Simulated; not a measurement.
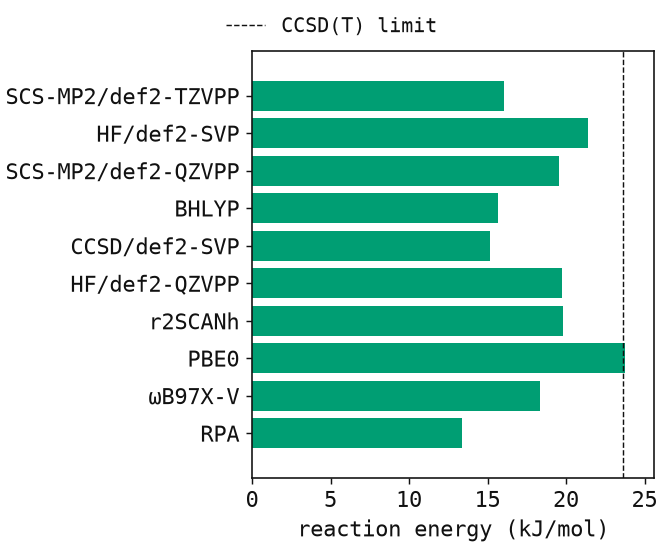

Electronic reaction energy of AlBrClF ([F][Al]([Cl])[Br]) + H₂O (O) → AlHOClF ([OH][Al]([F])[Cl]) + HBr (Br) (SMILES in brackets) at several levels (functionals in def2-TZVPP unless a basis is named), isolated molecules at PBE0-D4 triple-zeta geometries, minima by their frequencies, no zero-point or thermal terms. The line is frozen-core CCSD(T) at the basis limit (MP2 extrapolated from triple and quadruple zeta, plus CCSD(T) less MP2 in a smaller set). RPA holds a correlation term that converges slowly with the basis, so part of the distance to the limit is basis error. No dispersion term is added to BHLYP, r2SCANh and PBE0. The distance of SCS-MP2/def2-TZVPP, HF/def2-SVP, SCS-MP2/def2-QZVPP and CCSD/def2-SVP to the limit includes basis error. The limit lies 6.9 kJ/mol from CCSD(T)/def2-TZVPP, so the line itself is uncertain by a part of that.

> What do zero-point energy and temperature add?

Zero-point change −7.4 kJ/mol; at 298.15 K and 1 bar the CCSD(T) limit plus thermal terms gives an enthalpy of reaction of 15.2 and a free energy of 17.3 kJ/mol (harmonic PBE0-D4 modes, ideal gas).

> Which level comes closest to the line (CCSD(T) limit), and which misses most?

Closest PBE0 (23.7 kJ/mol), against 23.7 kJ/mol; farthest RPA (13.3 kJ/mol).

Note: no scalar relativity up to krypton; outer-core shells are correlated without core-valence functions, which makes the correlated values less sure.
